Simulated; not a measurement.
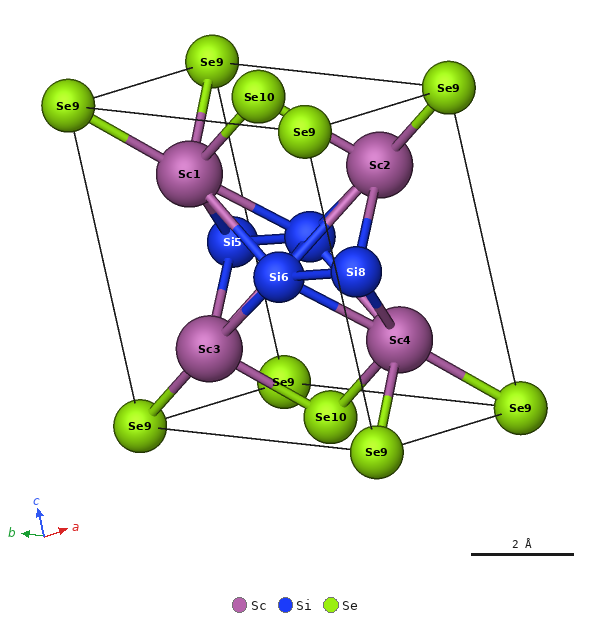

The structure (ball-and-stick view of the cell of the calculation, seen at an oblique angle; atoms are numbered from 1 in the order of the input).

# Single-point calculation of Sc$_{2}$Si$_{2}$Se

- system: Sc$_{2}$Si$_{2}$Se (R-3m, 10 atoms in the cell)
- method: DFT PBE, scalar-relativistic, plane waves, PAW, no spin polarisation

The structure was made by a generator, so it may or may not be a known phase. Figures and captions count atoms from 1; the log counts them from 0 in places.

### The input
```yaml
crystal:
  lattice:
    - [-3.9303178953, 0.0, 0.0]
    - [0.0, 6.8075102845, 0.0]
    - [1.9651589476, -1.1345850474, -7.0239555176]
  atoms:
    - { symbol: Sc, position: [0.3759381141, 0.7919793714, 0.7518762281] }
    - { symbol: Sc, position: [0.8759381141, 0.2919793714, 0.7518762281] }
    - { symbol: Sc, position: [0.1240618859, 0.7080206286, 0.2481237719] }
    - { symbol: Sc, position: [0.6240618859, 0.2080206286, 0.2481237719] }
    - { symbol: Si, position: [0.7399125587, 0.9133041862, 0.4798251174] }
    - { symbol: Si, position: [0.2399125587, 0.4133041862, 0.4798251174] }
    - { symbol: Si, position: [0.7600874413, 0.5866958138, 0.5201748826] }
    - { symbol: Si, position: [0.2600874413, 0.0866958138, 0.5201748826] }
    - { symbol: Se, position: [1.0, 1.0, 1.0] }
    - { symbol: Se, position: [0.5, 0.5, 0.0] }
basis:
  ecutwfc: 420
kpoints:
  mp_grid: { grid: [6, 4, 6] }
hamiltonian:
  xc: pbe
scf:
  occupations: { method: gaussian, width: 0.2 }
  lower_state_search: "off"
output:
  forces: true
  stress: true
  eigenvalues: true
```

Machine: 1 thread of Arm Neoverse V1, 24 GiB of memory available, shared host.

Launched with:
```bash
dft run input.yaml --threads 1 --pin off --max-ram 2560MiB --backend cpu --events-out ev --progress --plain --runs-dir out
```

### Output
```
Engine: dft, aarch64-unknown-linux-gnu
Pseudopotentials: kind: paw
Pseudopotential: Sc, paw, valence charge 11, recommended cutoff 420 eV (normal), Sc.paw
Pseudopotential: Si, paw, valence charge 4, recommended cutoff 420 eV (normal), Si.paw
Pseudopotential: Se, paw, valence charge 16, recommended cutoff 420 eV (normal), Se.paw
Functional definition: PBE
  parameter kappa = 0.804
  parameter beta = 0.06672455060314922
  exchange = pbe_x(kappa = kappa, mu = beta*pi^2/3)
  correlation = pbe_c(beta = beta)
Crystal: 10 atoms, lattice volume = 187.931 Å³
Basis set: ecut = 420 eV, 3675 PW (Γ), exchange–correlation on 54×96×100 points (8 copies of the dense FFT grid, shifted against one another)
Bands: 56, of which v1, the nominal top of the filled ones, is band 46 counted from 1 (45 counted from 0)
Symmetry: 8 space group operations
Space group: R-3m (ITA 166), of the structure as read, at distance tolerance 5.7e-5 Å
k-points: 47 of 144
Non-local potential: Sc, projectors of the file, l = 0: 3, l = 1: 2, l = 2: 3, l = 3: 1
Non-local potential: Si, projectors of the file, l = 0: 2, l = 1: 2, l = 2: 2
Non-local potential: Se, projectors of the file, l = 0: 2, l = 1: 2, l = 2: 3, l = 3: 1
PAW form: soft (Blöchl's): semilocal exchange-correlation on the pseudo side does not see the compensation charge
PAW one-centre angular grid: Sc, 590 points (default); XC on 64 Gauss nodes
PAW one-centre angular grid: Si, 110 points (default); XC on 64 Gauss nodes
PAW one-centre angular grid: Se, 590 points (default); XC on 64 Gauss nodes
Initial density: superposition of atomic densities (neutral atoms: chi_scale 0, normalization atom), corrected by the library's trained network
Initial wavefunctions: pseudopotential atomic-orbital guess
Functional: x = pbe(κ = 0.804, μ = 0.2195149727645171), c = pbe(β = 0.06672455060314922)
SCF iter   1: F=—  HF=-22033.882515 eV  |F-HF|=—  |Δ(HF+E_count)|=         —  Δρ=3.00e-3  dr2=1.90e-2  ethr=1.77e-3  ⟨swp⟩=5.4  Hψ=10211  notcnv=0
preconditioner: auto → Kerker (q_TF=auto, 2.422 Å⁻¹)  [metal: Δε(μ)=0.024 eV  Ē_g=6.766 eV  σ=0.200 eV  W_gap=0.07  n_scr=46 (ndim 8)  ℏωp=17.1 eV  f_vac=0.000  D(μ)=4.52/eV (n_scr^D=28)]
SCF iter   2: F=—  HF=-22033.879836 eV  |F-HF|=—  |Δ(HF+E_count)|=   2.68e-3  Δρ=1.68e-3  dr2=5.54e-3  ethr=2.06e-5  ⟨swp⟩=2.0  Hψ=3243  notcnv=0
SCF iter   3: F=—  HF=-22033.879123 eV  |F-HF|=—  |Δ(HF+E_count)|=   7.13e-4  Δρ=3.43e-4  dr2=3.52e-4  ethr=6.02e-6  ⟨swp⟩=2.2  Hψ=3654  notcnv=0
SCF iter   4: F=—  HF=-22033.878996 eV  |F-HF|=—  |Δ(HF+E_count)|=   1.27e-4  Δρ=1.29e-4  dr2=4.64e-5  ethr=3.83e-7  ⟨swp⟩=2.0  Hψ=4522  notcnv=0
SCF iter   5: F=—  HF=-22033.878925 eV  |F-HF|=—  |Δ(HF+E_count)|=   7.14e-5  Δρ=6.56e-5  dr2=9.56e-6  ethr=5.05e-8  ⟨swp⟩=2.0  Hψ=4521  notcnv=0
SCF iter   6: F=—  HF=-22033.878925 eV  |F-HF|=—  |Δ(HF+E_count)|=   8.07e-7  Δρ=1.52e-5  dr2=6.56e-7  ethr=1.04e-8  ⟨swp⟩=2.0  Hψ=3091  notcnv=0
SCF iter   7: F=-22033.878925 eV  HF=-22033.878925 eV  |F-HF|=2.91e-8  |Δ(HF+E_count)|=   7.53e-8  Δρ=4.04e-6  dr2=6.39e-8  ethr=1.09e-10  ⟨swp⟩=10.8  Hψ=11726  notcnv=0
SCF 1 converged in 7 iterations: F = -22033.878925 eV  dr2 = 6.39e-8
  greatest PAW one-centre occupation: 1.000 electrons in one spin orbital (limit 2), on the Se atom at site 9 (counted from 0), in its partial waves of l = 2
SCF converged after 7 iterations
Free energy (F): -22033.878925 eV
Harris-Foulkes:  -22033.878925 eV  (|F-HF|=2.91e-8)
Internal energy: -22033.788126 eV  (E = F + TS)
E sigma→0 (E₀):  -22033.833526 eV
Entropy (-TS):   -0.090799 eV (-9.080 meV/atom)
Fermi energy:    11.002560 eV
--- Per-component energies (eV) ---
  E_band       = -1254.550446
  E_kinetic    = 1460.136315
  E_local      = -8711.419648  (includes V_loc(G=0)·N_el)
  E_nonlocal   = -759.027660
  E_hartree    = 3852.903378
  E_xc         = -856.844777
  E_vxc        = -914.056070  (∫ρ·V_xc dr)
  E_paw        = -9695.632660  (= ΣΔE_a)
  E_vpaw       = -35.985601  (= ΣTr[D̂ρ^β])
  E_aug_tail   = -0.001093  (compensation charges beyond the density's cutoff)
  E_ewald      = -7323.901980
  E_smearing   = -0.090799  (= −TS)
  E_closure    = -0.000000  (closes the sum)
  Σ components = -22033.878925   (vs F -22033.878925, Δ=0.00e0)
--- Forces (eV/Å), atoms counted from 1 ---
  atom   1  Sc    -0.00000000    -0.01768431    -0.01745762
  atom   2  Sc    -0.00000000    -0.01768431    -0.01745762
  atom   3  Sc     0.00000000     0.01768431     0.01745762
  atom   4  Sc     0.00000000     0.01768431     0.01745762
  atom   5  Si    -0.00000000     0.01446377    -0.01864668
  atom   6  Si    -0.00000000     0.01446377    -0.01864668
  atom   7  Si     0.00000000    -0.01446377     0.01864668
  atom   8  Si     0.00000000    -0.01446377     0.01864668
  atom   9  Se     0.00000000     0.00000000    -0.00000000
  atom  10  Se     0.00000000     0.00000000     0.00000000
  max |Σ_I F_I| component: 5.20e-18 eV/Å
--- Stress (GPa, compression-positive) ---
        0.452062      -0.000000      -0.000000
       -0.000000      -0.237379      -0.130696
       -0.000000      -0.130696      -0.105426
  P = ⅓ Tr σ = 0.0364 GPa (0.364 kbar)
--- Band table (eV; the first three rows and the last of 47) ---
  k-point 0: bands = ["-39.0273", "-39.0230", "-39.0219", "-39.0191", "-37.1447", "-37.1445", "-37.1445", "-37.1443", "-37.1416", "-37.1414", "-37.1327", "-37.1326", "-37.1326", "-37.1323", "-17.7337", "-17.7163", "-17.7124", "-17.6975", "-17.6542", "-17.6529", "-17.6521", "-17.6475", "-17.6473", "-17.6454", "-17.6424", "-17.6371", "-3.0049", "-2.3912", "-1.0324", "0.8901", "2.3251", "4.5738", "5.7930", "6.5890", "6.7961", "7.8275", "7.8957", "7.8974", "8.2120", "8.2587", "8.2597", "8.4244", "9.0062", "9.5993", "10.1773", "10.4016", "10.4035", "11.3279", "12.1832", "12.1893", "12.3198", "12.3448", "12.3454", "12.5809", "12.7001", "12.8232"]
  k-point 1: bands = ["-39.0270", "-39.0230", "-39.0222", "-39.0191", "-37.1447", "-37.1445", "-37.1445", "-37.1443", "-37.1416", "-37.1414", "-37.1327", "-37.1326", "-37.1326", "-37.1323", "-17.7291", "-17.7172", "-17.7081", "-17.6994", "-17.6563", "-17.6536", "-17.6516", "-17.6500", "-17.6471", "-17.6470", "-17.6427", "-17.6367", "-2.9833", "-2.3920", "-1.0860", "0.8853", "2.3514", "4.7817", "5.7621", "6.5845", "6.7200", "7.7724", "7.7738", "7.8358", "8.1078", "8.3516", "8.4512", "8.4525", "8.6856", "9.5471", "10.3280", "10.3301", "10.5799", "11.3624", "11.9340", "11.9352", "12.3583", "12.3857", "12.3906", "12.4336", "12.5935", "12.8273"]
  k-point 2: bands = ["-39.0264", "-39.0230", "-39.0228", "-39.0190", "-37.1447", "-37.1445", "-37.1445", "-37.1443", "-37.1416", "-37.1414", "-37.1327", "-37.1326", "-37.1326", "-37.1323", "-17.7178", "-17.7154", "-17.7043", "-17.7014", "-17.6637", "-17.6584", "-17.6536", "-17.6506", "-17.6479", "-17.6466", "-17.6433", "-17.6362", "-2.9373", "-2.3935", "-1.1934", "0.8759", "2.4060", "5.3540", "5.6526", "6.5756", "6.7143", "7.3023", "7.6366", "7.6379", "7.8524", "7.9022", "8.7531", "8.7545", "8.9746", "9.6522", "10.1752", "10.1779", "10.9573", "11.4226", "11.4952", "11.4954", "12.1626", "12.2016", "12.4958", "12.7260", "12.7309", "12.8697"]
  k-point 46: bands = ["-39.0230", "-39.0230", "-39.0191", "-39.0190", "-37.1446", "-37.1446", "-37.1441", "-37.1441", "-37.1414", "-37.1414", "-37.1326", "-37.1326", "-37.1323", "-37.1323", "-17.7127", "-17.7112", "-17.7043", "-17.7002", "-17.6953", "-17.6935", "-17.6656", "-17.6635", "-17.6572", "-17.6552", "-17.6505", "-17.6467", "-2.3935", "-2.3919", "0.8753", "0.8847", "2.3527", "2.4074", "5.6525", "5.7627", "6.5742", "6.5832", "6.7146", "6.7199", "7.8350", "7.8516", "7.9039", "8.1092", "8.6835", "8.9730", "9.5467", "9.6511", "12.1632", "12.1972", "12.3593", "12.4294", "12.8268", "12.8692", "13.0274", "13.0681", "13.0684", "13.0750"]
```

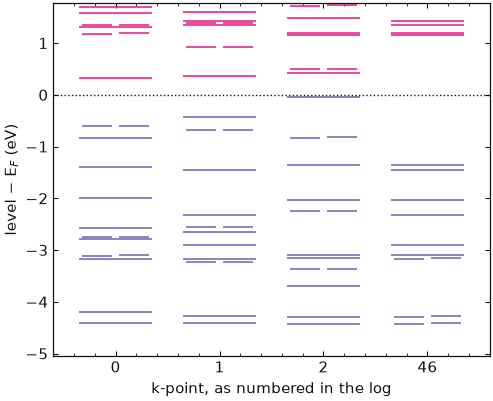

Kohn–Sham levels near the Fermi level (dotted) at the few k-points that the log prints; levels within 0.02 eV of each other stand side by side. The system is metallic on the full mesh.

### Results in brief

```json
{"quantity": "outcome", "value": "converged"}
{"quantity": "space group (tolerance 0.01 Å)", "value": "R-3m (166)"}
{"quantity": "electrons treated", "value": "92"}
{"quantity": "free energy", "value": "−22033.8789 eV"}
{"quantity": "Fermi energy", "value": "11.003 eV"}
{"quantity": "gap on the k-point mesh", "value": "none (metallic)"}
{"quantity": "pressure", "value": "0.04 GPa"}
{"quantity": "largest force (length of the vector)", "value": "0.025 eV/Å"}
{"quantity": "wall time", "value": "39 s"}
{"quantity": "peak memory", "value": "0.65 GiB"}
```
